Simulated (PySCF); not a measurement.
Run report: C2H4ClFGaN, NMR shielding calculation

The run: NMR shielding calculation of C2H4ClFGaN. Method and program: GIAO HSE06/def2-SVP NMR shielding, non-relativistic, gas phase (PySCF 2.14.0).

The geometry comes from this level: GFN2-xTB. Figures and captions count atoms from 1; the log counts them from 0 in places.

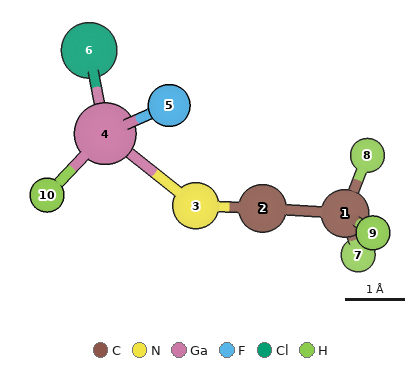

The structure as given in the input (ball-and-stick view, seen at an oblique angle; atoms are numbered from 1 in the order of the input). Sticks mark near contacts. Bond lengths as drawn: Cl–Ga 2.08 Å, C–C 1.42 Å, C–H 1.09 Å, C–N 1.15 Å, F–Ga 1.77 Å, Ga–H 1.51 Å and Ga–N 2.14 Å.

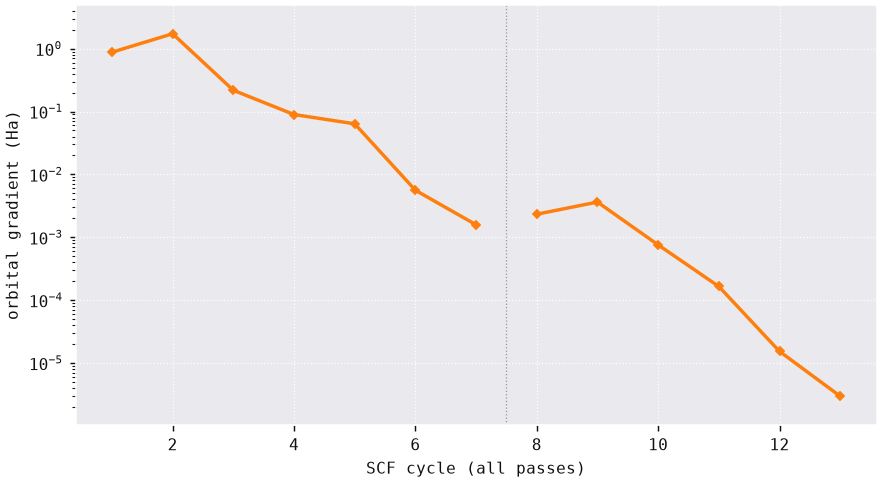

Convergence of the self-consistent field: orbital gradient against the SCF cycle. The dotted line marks the change from a coarse to the final integration grid. The first 7 cycles use a coarse grid, the final grid takes over at cycle 8, and the field converges after 13 cycles in all.

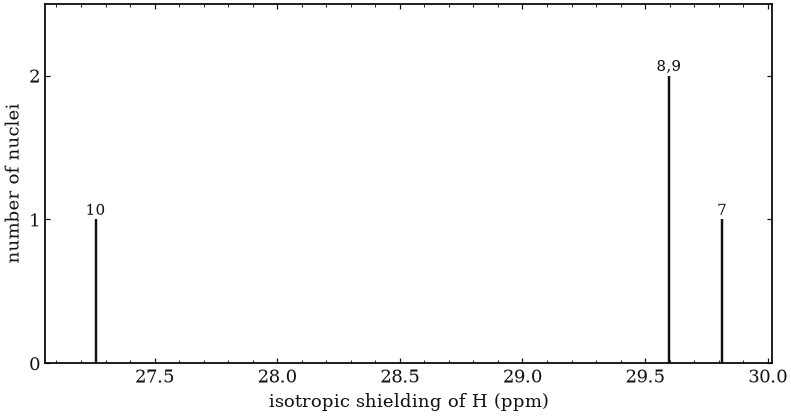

Isotropic shieldings of the hydrogen nuclei in this fixed geometry, labelled by atom number; shielding grows to the right, so chemical shift grows to the left. The least shielded is H10 (27.3 ppm), the most shielded H7 (29.8 ppm).

These pictures come from the run below.

## Input file
```
{"job": {"kind": "nmr", "xc": "HSE06", "basis": "def2-SVP", "pop": false}, "charge": 0, "multiplicity": 1}
C     -2.092986    -0.218013     0.166613
C     -0.716448    -0.003638     0.445234
N      0.390878     0.167307     0.692981
Ga     2.332951     0.205210    -0.197790
F      1.867217    -1.121110    -1.271889
Cl     2.363647     2.093848    -1.070689
H     -2.707607     0.226967     0.948979
H     -2.335586     0.238487    -0.793494
H     -2.285383    -1.289903     0.114080
H      3.192200    -0.294500     0.943447
```

The first line tells a small driver script what to run in PySCF; the rest is the geometry in Å.

Command:
```bash
OMP_NUM_THREADS=1 python <driver script> task.json out
```

## What the program printed
```
coarse grid: 44400 points
cycle   1  E = -2617.0371571586  dE =  2.856e-02  |g| = 8.771e-01  |ddm| = 3.393e+00
cycle   2  E = -2616.6516947312  dE =  3.855e-01  |g| = 1.724e+00  |ddm| = 2.113e+00
cycle   3  E = -2617.1619005980  dE = -5.102e-01  |g| = 2.178e-01  |ddm| = 1.523e+00
cycle   4  E = -2617.1695831283  dE = -7.683e-03  |g| = 8.953e-02  |ddm| = 2.339e-01
cycle   5  E = -2617.1703776538  dE = -7.945e-04  |g| = 6.375e-02  |ddm| = 9.775e-02
cycle   6  E = -2617.1712172288  dE = -8.396e-04  |g| = 5.600e-03  |ddm| = 4.363e-02
cycle   7  E = -2617.1712237861  dE = -6.557e-06  |g| = 1.582e-03  |ddm| = 5.840e-03
final grid: 91536 points
cycle   8  E = -2617.1710410818  dE =  5.331e-07  |g| = 2.329e-03  |ddm| = 4.040e-03
cycle   9  E = -2617.1710399612  dE =  1.121e-06  |g| = 3.633e-03  |ddm| = 4.535e-03
cycle  10  E = -2617.1710422148  dE = -2.254e-06  |g| = 7.574e-04  |ddm| = 2.896e-03
cycle  11  E = -2617.1710422829  dE = -6.812e-08  |g| = 1.651e-04  |ddm| = 5.669e-04
cycle  12  E = -2617.1710422888  dE = -5.873e-09  |g| = 1.533e-05  |ddm| = 1.269e-04
cycle  13  E = -2617.1710422888  dE = -4.320e-11  |g| = 2.968e-06  |ddm| = 1.279e-05
converged SCF energy = -2617.1710422888

GIAO shielding tensors (ppm)
atom      isotropic    diamagn.    paramagn.     s11        s22        s33       span
  0 C      197.906     251.588     -53.682    190.166    191.549    212.003     21.837
  1 C       76.173     278.309    -202.136    -25.904    -18.421    272.843    298.747
  2 N       39.448     326.205    -286.757   -106.896    -97.039    322.278    429.174
  3 Ga    1642.945    2638.874    -995.929   1382.027   1659.608   1887.201    505.175
  4 F      328.047     473.208    -145.161    246.157    348.776    389.209    143.052
  5 Cl     984.232    1148.102    -163.870    905.100    976.538   1071.057    165.957
  6 H       29.814      27.257       2.558     24.892     27.299     37.252     12.359
  7 H       29.574      29.938      -0.364     24.453     28.267     36.001     11.548
  8 H       29.621      28.921       0.700     24.590     27.675     36.598     12.009
  9 H       27.260      28.438      -1.178     20.242     20.935     40.602     20.360
```

## Key numbers

```csv
quantity,value
outcome,converged
total energy,−2617.171042 hartree
HOMO,−7.69 eV
LUMO,−1.32 eV
dipole moment,7.32 D
"isotropic shielding, C",76.2 to 197.9 ppm
"isotropic shielding, N",39.4 ppm
"isotropic shielding, Ga",1642.9 ppm
"isotropic shielding, F",328.0 ppm
"isotropic shielding, Cl",984.2 ppm
hardware,"1 CPU thread, shared host"
wall time,18 s
peak memory,0.68 GiB
```

Settings chosen away from the usual ones: HSE06/def2-SVP. Spin–orbit coupling is left out, which matters for the heavy atoms.

Hardware used: one thread of Arm Neoverse V2. The machine was shared with other jobs.
